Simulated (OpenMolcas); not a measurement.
**A workflow on CH2N2 (methanediimine)**

We compute a series of 8 runs (UHF/def2-TZVP, CASSCF(4,4)/def2-TZVP, CASPT2(4,4)/def2-TZVP, CASPT2[IPEA 0](4,4)/def2-TZVP, SC-NEVPT2(4,4)/def2-TZVP, PC-NEVPT2(4,4)/def2-TZVP, MC-PDFT[tPBE](4,4)/def2-TZVP, MC-PDFT[ftPBE](4,4)/def2-TZVP) of CH2N2 (methanediimine). 

The calculation is run with OpenMolcas 26.06.

## Step 1: The structure to begin with

CH2N2 has 5 atoms, charge 0, and is taken as a singlet. As SMILES, `N=C=N`. The N1–H4 distance was set to 1.818 Å, away from the relaxed value. At this shape a bond of the SMILES string is far longer than usual.

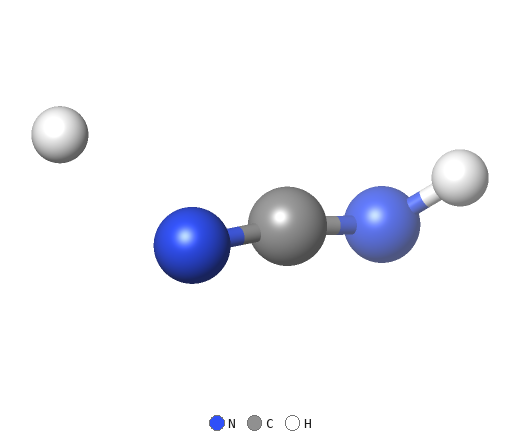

Viewed from a chosen angle; nitrogen blue, carbon grey, hydrogen white.

## Step 2: The energy at UHF/def2-TZVP (run 1)

Input file step1.inp:

```
&GATEWAY
 BasLib=$CurrDir
 Coord
 5
 bohr
 N     -1.48738265    -1.61153198     0.27726062
 C      0.80848342    -1.50291053     0.20040546
 N      3.08637819    -1.70371282    -0.04395503
 H     -3.34092240     1.17644900    -0.49537281
 H      4.22854755    -1.31454263     1.43519030
 Basis=def2-TZVP
 Group=NoSym

&SEWARD

&SCF
 UHF
 Scramble=0.25
 PrOrbitals=1
```

The basis set def2-TZVP is read from a file made from the Basis Set Exchange's data (not shown).

On the command line:

```sh
$ export MOLCAS_MEM=1860
$ pymolcas step1.inp > step1.log
```

The log of the run:

```text
--- Start Module: gateway ---
[...]
--- Stop Module: gateway /rc=_RC_ALL_IS_WELL_ ---
--- Start Module: seward ---
[...]
      Basis functions          105
--- Stop Module: seward /rc=_RC_ALL_IS_WELL_ ---
[...]
--- Start Module: scf ---
[...]
       Convergence after  31 Iterations
[...]
::    Total SCF energy                               -147.8464518168
[...]
      Total spin, S                                     0.6006971432
[...]
      Total electronic charge=   22.000000
      Total            charge=   -0.000000
[...]
      Dipole Moment (debye):
      Origin of the operator (angstrom)=    0.4154   -0.8135    0.0834
                   X=  2.4356E+00               Y=  6.8871E-01               Z=  1.3693E+00           Total=  2.8777E+00
      Quadrupole Moment (debye*angstrom):
[...]
--- Stop Module: scf /rc=_RC_ALL_IS_WELL_ ---
[...]
```

Wall time 25 s (1 thread of Intel Xeon Platinum 8488C (Sapphire Rapids), shared host); peak memory 0.6 GiB.

## Step 3: The energy at CASSCF(4,4)/def2-TZVP (run 2)

Input file step2.input:

```
&GATEWAY
  BASLIB=$CurrDir
  COORD
  5
  bohr
  N     -1.48738265    -1.61153198     0.27726062
  C      0.80848342    -1.50291053     0.20040546
  N      3.08637819    -1.70371282    -0.04395503
  H     -3.34092240     1.17644900    -0.49537281
  H      4.22854755    -1.31454263     1.43519030
  BASIS=def2-TZVP
  GROUP=NoSym

&SEWARD

&RASSCF
  FILEORB=$CurrDir/step1.UnaOrb
  SPIN=1
  NACTEL=4 0 0
  INACTIVE=9
  RAS2=4
  ORBLISTING=Nothing
```

The basis set def2-TZVP is read from a file made from the Basis Set Exchange's data (not shown).

On the command line:

```sh
$ export MOLCAS_MEM=1860
$ pymolcas step2.input > step2.log
```

The log of the run:

```text
--- Start Module: gateway ---
[...]
--- Stop Module: gateway /rc=_RC_ALL_IS_WELL_ ---
--- Start Module: seward ---
[...]
      Basis functions          105
--- Stop Module: seward /rc=_RC_ALL_IS_WELL_ ---
[...]
--- Start Module: rasscf ---
[...]
      Number of active orbitals                  4
[...]
      Spin quantum number                      0.0
[...]
      Active orbitals                            4
[...]
      Number of CSFs                            20
[...]
      Number of root(s) required                 1
[...]
      Convergence after 20 iterations
[...]
      printout of CI-coefficients larger than  0.05 for root  1
      energy=    -147.888682
      conf/sym  1111     Coeff  Weight
             1  2200   0.91092 0.82978
             6  2020  -0.35564 0.12648
            10  udud   0.13898 0.01932
            13  02ud   0.05566 0.00310
            14  0202  -0.09604 0.00922
            15  uudd  -0.07161 0.00513
      Natural orbitals and occupation numbers for root  1
      sym 1:   1.941405   1.712983   0.289949   0.055663
      ************************************************************************************************************************
      *                                                    Final results                                                     *
[...]
::    RASSCF root number  1 Total energy:   -147.88868152
[...]
      Total electronic charge=   22.000000
      Total            charge=   -0.000000
[...]
      Dipole Moment (debye):
      Origin of the operator (angstrom)=    0.4154   -0.8135    0.0834
                   X=  1.9377E+00               Y=  1.1687E+00               Z=  1.2423E+00           Total=  2.5814E+00
      Quadrupole Moment (debye*angstrom):
[...]
--- Stop Module: rasscf /rc=_RC_ALL_IS_WELL_ ---
[...]
```

Wall time 22 s (1 thread of Intel Xeon Platinum 8488C (Sapphire Rapids), shared host); peak memory 0.6 GiB.

Runs 3 to 4 aren't shown in full; the table further down has their settings and results.

## Step 4: The energy at SC-NEVPT2(4,4)/def2-TZVP (run 5)

Input file step5.inp:

```
&GATEWAY
BASLIB = $CurrDir
COORD
5
bohr
N     -1.48738265    -1.61153198     0.27726062
C      0.80848342    -1.50291053     0.20040546
N      3.08637819    -1.70371282    -0.04395503
H     -3.34092240     1.17644900    -0.49537281
H      4.22854755    -1.31454263     1.43519030
BASIS = def2-TZVP
GROUP = NoSym
&SEWARD
&RASSCF
FILEORB = $CurrDir/step2.RasOrb
SPIN = 1
NACTEL = 4 0 0
INACTIVE = 9
RAS2 = 4
ORBLISTING = Nothing
&CASPT2
SC-NEVPT2
FROZEN = 3
```

The basis set def2-TZVP is read from a file made from the Basis Set Exchange's data (not shown).

On the command line:

```sh
$ export MOLCAS_MEM=1860
$ pymolcas step5.inp > step5.log
```

The log of the run:

```text
--- Start Module: gateway ---
[...]
--- Stop Module: gateway /rc=_RC_ALL_IS_WELL_ ---
[...]
      Basis functions          105
[...]
--- Start Module: rasscf ---
[...]
      Number of active orbitals                  4
[...]
      Spin quantum number                      0.0
[...]
      Active orbitals                            4
[...]
      Number of CSFs                            20
[...]
      Number of root(s) required                 1
[...]
      Convergence after  4 iterations
[...]
      printout of CI-coefficients larger than  0.05 for root  1
      energy=    -147.888682
      conf/sym  1111     Coeff  Weight
             1  2200   0.91093 0.82978
             6  2020  -0.35564 0.12648
            10  udud   0.13898 0.01932
            13  02ud   0.05566 0.00310
            14  0202  -0.09604 0.00922
            15  uudd  -0.07161 0.00513
      Natural orbitals and occupation numbers for root  1
      sym 1:   1.941405   1.712987   0.289946   0.055663
      ************************************************************************************************************************
      *                                                    Final results                                                     *
[...]
::    RASSCF root number  1 Total energy:   -147.88868152
[...]
      Total electronic charge=   22.000000
      Total            charge=   -0.000000
[...]
      Dipole Moment (debye):
      Origin of the operator (angstrom)=    0.4154   -0.8135    0.0834
                   X=  1.9376E+00               Y=  1.1687E+00               Z=  1.2423E+00           Total=  2.5814E+00
      Quadrupole Moment (debye*angstrom):
[...]
--- Stop Module: rasscf /rc=_RC_ALL_IS_WELL_ ---
[...]
--- Start Module: caspt2 ---
[...]
 ###    WARNING: User changed nr of frozen orbitals.                         ###
 ###############################################################################
[...]
      E2 (Variational):          -0.4900983011
[...]
      E2 (Variational):          -0.4892967212
      Total energy:            -148.3779782409
[...]
      Reference weight:           0.86647
[...]
::    SC-NEVPT2 Root  1     Total energy:   -148.37797824
[...]
--- Stop Module: caspt2 /rc=_RC_ALL_IS_WELL_ ---
[...]
```

It took 13 s on 1 thread of Intel Xeon Platinum 8488C (Sapphire Rapids), shared host; peak memory 0.6 GiB.

Runs 6 to 7 aren't shown in full; the table further down has their settings and results.

## Step 5: A single-point energy at MC-PDFT[ftPBE](4,4)/def2-TZVP (run 8)

Input file step8.inp:

```
&GATEWAY
BasLib=$CurrDir
Coord
5
bohr
N     -1.48738265    -1.61153198     0.27726062
C      0.80848342    -1.50291053     0.20040546
N      3.08637819    -1.70371282    -0.04395503
H     -3.34092240     1.17644900    -0.49537281
H      4.22854755    -1.31454263     1.43519030
Basis=def2-TZVP
Group=NoSym
&SEWARD
&RASSCF
FileOrb=$CurrDir/step2.RasOrb
Spin=1
Nactel=4 0 0
Inactive=9
Ras2=4
OrbListing=Nothing
&MCPDFT
KSDFT=FT:PBE
```

The basis set def2-TZVP is read from a file made from the Basis Set Exchange's data (not shown).

On the command line:

```sh
$ export MOLCAS_MEM=1860
$ pymolcas step8.inp > step8.log
```

The log of the run:

```text
--- Start Module: gateway ---
[...]
--- Stop Module: gateway /rc=_RC_ALL_IS_WELL_ ---
[...]
      Basis functions          105
[...]
--- Start Module: rasscf ---
[...]
      Number of active orbitals                  4
[...]
      Spin quantum number                      0.0
[...]
      Active orbitals                            4
[...]
      Number of CSFs                            20
[...]
      Number of root(s) required                 1
[...]
      Convergence after  4 iterations
[...]
      printout of CI-coefficients larger than  0.05 for root  1
      energy=    -147.888682
      conf/sym  1111     Coeff  Weight
             1  2200   0.91093 0.82978
             6  2020  -0.35564 0.12648
            10  udud   0.13898 0.01932
            13  02ud   0.05566 0.00310
            14  0202  -0.09604 0.00922
            15  uudd  -0.07161 0.00513
      Natural orbitals and occupation numbers for root  1
      sym 1:   1.941405   1.712987   0.289946   0.055663
      ************************************************************************************************************************
      *                                                    Final results                                                     *
[...]
::    RASSCF root number  1 Total energy:   -147.88868152
[...]
      Total electronic charge=   22.000000
      Total            charge=   -0.000000
[...]
      Dipole Moment (debye):
      Origin of the operator (angstrom)=    0.4154   -0.8135    0.0834
                   X=  1.9376E+00               Y=  1.1687E+00               Z=  1.2423E+00           Total=  2.5814E+00
      Quadrupole Moment (debye*angstrom):
[...]
--- Stop Module: rasscf /rc=_RC_ALL_IS_WELL_ ---
[...]
--- Start Module: mcpdft ---
[...]
 ###    WARNING: Deprecation warning: KSDF should be replaced                ###
 ###    with FUNC keyword                                                    ###
 ###############################################################################
[...]
::    MCPDFT root number  1 Total energy:   -148.57216766
--- Stop Module: mcpdft /rc=_RC_ALL_IS_WELL_ ---
[...]
```

Run time: 13 s. Hardware: 1 thread of Intel Xeon Platinum 8488C (Sapphire Rapids), shared host; peak memory 0.6 GiB.

## Step 6: The series

```csv
run,level,scramble,active rule,energy (Eh),dipole moment (D) of the reference,wall time
1,UHF/def2-TZVP,0.25,–,-147.846452,2.88,25 s
2,"CASSCF(4,4)/def2-TZVP",–,uhf natural orbitals,-147.888682,2.58,22 s
3,"CASPT2(4,4)/def2-TZVP",–,uhf natural orbitals,-148.378312,2.58,14 s
4,"CASPT2[IPEA 0](4,4)/def2-TZVP",–,uhf natural orbitals,-148.382679,2.58,13 s
5,"SC-NEVPT2(4,4)/def2-TZVP",–,uhf natural orbitals,-148.377978,2.58,13 s
6,"PC-NEVPT2(4,4)/def2-TZVP",–,uhf natural orbitals,-148.378780,2.58,12 s
7,"MC-PDFT[tPBE](4,4)/def2-TZVP",–,uhf natural orbitals,-148.513864,2.58,13 s
8,"MC-PDFT[ftPBE](4,4)/def2-TZVP",–,uhf natural orbitals,-148.572168,2.58,13 s
```

## Step 7: Summary of results

| quantity | value |
| --- | --- |
| run 8, MC-PDFT[ftPBE](4,4)/def2-TZVP: total energy | -148.57217 Eh |
| run 8, MC-PDFT[ftPBE](4,4)/def2-TZVP: dipole moment (CASSCF density) | 2.58 D |

**Reading.** Below the UHF energy at the same shape and in the same basis (def2-TZVP): CASSCF(4,4) -42.2 mEh; CASPT2(4,4) -531.9 mEh; CASPT2[IPEA 0](4,4) -536.2 mEh; SC-NEVPT2(4,4) -531.5 mEh; PC-NEVPT2(4,4) -532.3 mEh. Active-space methods hold only the correlation inside their space unless a perturbation or CI step follows. Spin contamination of the reference: run 1 ⟨S²⟩ = 0.96. Where it is this large, the reference is a mixture of spin states, and values that rest on it are in doubt. All runs together took 2.1 min, the longest 25 s.
